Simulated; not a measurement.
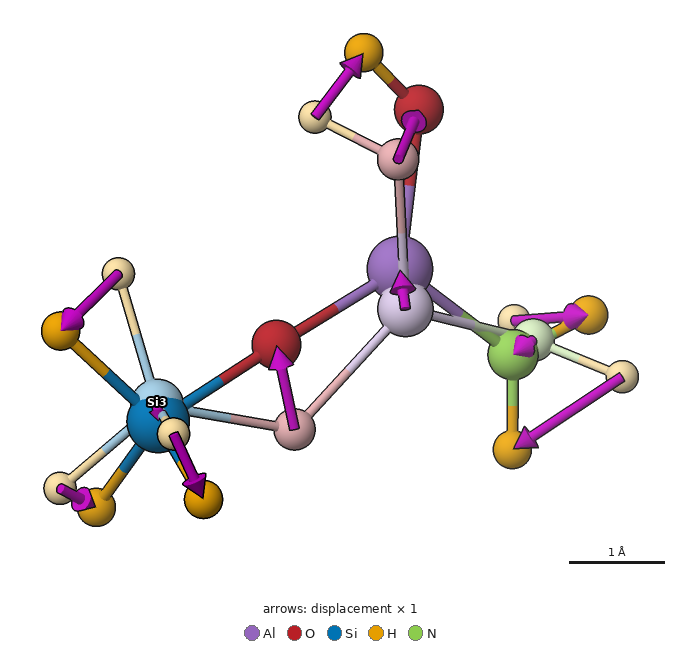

This is a relaxation of AlSiNH6O2. The starting structure is drawn faded, the final one solid; purple arrows show the displacements, at their true length. The two geometries are superimposed by the best rigid fit.

A ball-and-stick model, seen at a tilt.

The run prepares the start of a later molecular dynamics calculation, from a guessed geometry.

Computed with an electronic-structure code, RKS B3LYP-D4/def2-SVP.

Input
```yaml
crystal:
  periodic: [false, false, false]
  atoms:
    - { symbol: Al, position_ang: [0.0, 0.0, 0.0] }
    - { symbol: O, position_ang: [0.0, 0.0, 1.78] }
    - { symbol: Si, position_ang: [-1.3147, -0.4067, 2.7436] }
    - { symbol: H, position_ang: [-2.239, -1.2403, 1.9804] }
    - { symbol: H, position_ang: [-0.8506, -1.1432, 3.9157] }
    - { symbol: H, position_ang: [-1.9987, 0.8095, 3.1733] }
    - { symbol: "N", position_ang: [1.6627, 0.0, -0.96] }
    - { symbol: H, position_ang: [2.1293, -0.9179, -1.2118] }
    - { symbol: H, position_ang: [2.1141, 0.9179, -1.2382] }
    - { symbol: O, position_ang: [-1.5415, 0.0, -0.89] }
    - { symbol: H, position_ang: [-2.0512, -0.8467, -0.6815] }
basis:
  gaussian: { orbitals: def2-SVP }
hamiltonian:
  xc: b3lyp
  dispersion: d4
relax:
  f_tol: 0.02
  max_steps: 40
```

Launched with:
```bash
dft run input.yaml --threads 4 --pin off --max-ram 5120MiB --backend cpu --events-out ev --progress --plain --runs-dir out
```

> Which element moves most?

Hydrogen: up to 1.41 Å, against 1.03 Å for oxygen.

> Describe the change and its energy.

H9 moves most after the best rigid fit: 1.41 Å. By element the largest moves are H 1.41 Å, O 1.03 Å, Al 0.46 Å, N 0.36 Å, Si 0.17 Å. Some distances before and after: Al1–N7 1.920 → 1.760 Å, Al1–O10 1.780 → 1.699 Å, O10–H11 1.010 → 0.960 Å, N7–H8 1.060 → 1.014 Å. Bond angles that change, for instance: Al1–O2–Si3 125.0° → 178.4°, Al1–O10–H11 109.5° → 125.8°, H8–N7–H9 120.0° → 110.5°. Among other motions, groups turn about Al1–N7 by about 90°, Al1–O10 by about 65°. Over 18 accepted moves (21 points after the start) the energy falls by 114.4 kJ/mol. The largest force component goes from 2 to 0.00089 eV/Å. The line search rejected the trial steps at points 11, 14, 20 of the run, counted from 0. The forces were under the threshold at step 12 (counted from 0), but the run went on from there.

The B3LYP-D4/def2-SVP relaxation behind this (11 atoms in its input) took 33 s of wall time on 4 threads of Arm Neoverse V1, with a peak memory of 0.24 GiB. The host was shared, and the program was a development build.
